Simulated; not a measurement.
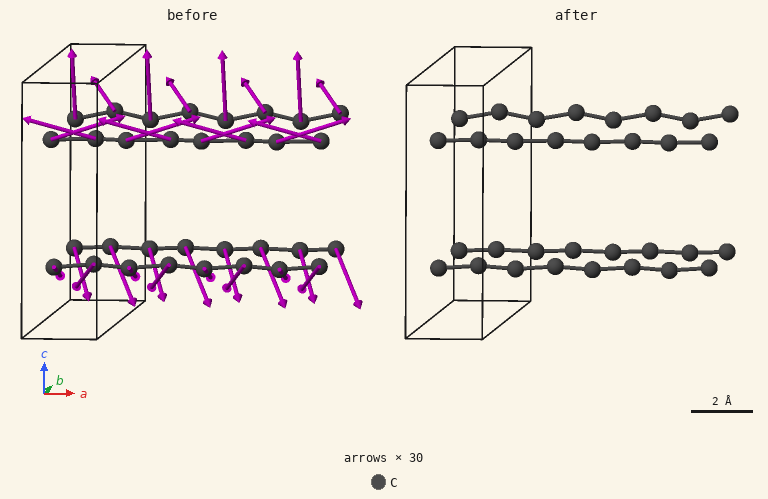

The structure of crystalline C (a generated structure, set up in P1) (coarse preliminary run) before (left) and after (right) a relaxation, at one scale. The purple arrows give the displacements (the part carried along by the change of the cell is left out), 30 times their true length.

A ball-and-stick model of the cell of the calculation, reduced to other axes, repeated 4 × 1 × 1 with one cell outlined, seen slightly off an axis. Lengths and directions refer to the drawn axes.

All numbers below come from DFT PBE, scalar-relativistic, plane waves, PAW.

Input file:
```yaml
crystal:
  lattice:
    - [0.0204314572, 0.0209252385, 2.5140190823]
    - [8.5151068849, 0.0552654275, 0.0678003013]
    - [0.0552654275, 8.4825390729, 0.0694388784]
  atoms:
    - { symbol: C, position: [0.2469342494, 0.2202952982, 0.2548868431] }
    - { symbol: C, position: [0.7789076381, 0.2551526368, 0.2430504406] }
    - { symbol: C, position: [0.1881212602, 0.255428832, 0.7396553855] }
    - { symbol: C, position: [0.7733041656, 0.2591682096, 0.7496059392] }
    - { symbol: C, position: [0.2982470135, 0.750344582, 0.2585738213] }
    - { symbol: C, position: [0.7734157186, 0.7562882406, 0.2645124348] }
    - { symbol: C, position: [0.2043077769, 0.7446234748, 0.7476554037] }
    - { symbol: C, position: [0.7367621777, 0.7586987261, 0.7420597317] }
basis:
  ecutwfc: 420
kpoints:
  mp_grid: { grid: [8, 4, 4] }
hamiltonian:
  xc: pbe
scf:
  occupations: { method: gaussian, width: 0.2 }
  lower_state_search: "off"
output:
  forces: true
  stress: true
  eigenvalues: true
relax:
  adjacent_minimum: "off"
  f_tol: 0.025
  max_steps: 60
  cell: { stress_tol: 0.25 }
```

Launched with:
```bash
dft run input.yaml --threads 1 --pin off --max-ram 2048MiB --backend cpu --events-out ev --progress --plain --runs-dir out
```

**Describe what moved and what it gained.**

The run was cut off at its time limit before the relaxation converged, so the last structure is only a point on the way. After 2 geometry steps the energy has fallen by 351 meV per atom. The largest force component goes from 30 to 1.5 eV/Å. The pressure goes from 11.97 to −0.34 GPa. The atom that moves furthest relative to the cell is C4 (0.089 Å in a general direction near +a). The volume changes by +0.4 %, with a 2.514 → 2.572 Å (+2.3 %), b 8.483 → 8.401 Å (−1.0 %), c 8.516 → 8.439 Å (−0.9 %), β 89.1° → 88.9°. Among the contacts that change: C3–C4 1.045 → 1.231 Å, C3–C4 (another image) 1.476 → 1.346 Å, C7–C8 1.181 → 1.237 Å, C1–C2 1.214 → 1.257 Å. Bond angles that change, for instance: C2–C1–C2 152.0° → 157.7°. The space group stays P1 (No. 1). Cost: 3.1 min on 1 thread of Intel(R) Xeon(R) Platinum 8488C (Sapphire Rapids) (shared host), peak memory 0.62 GiB.
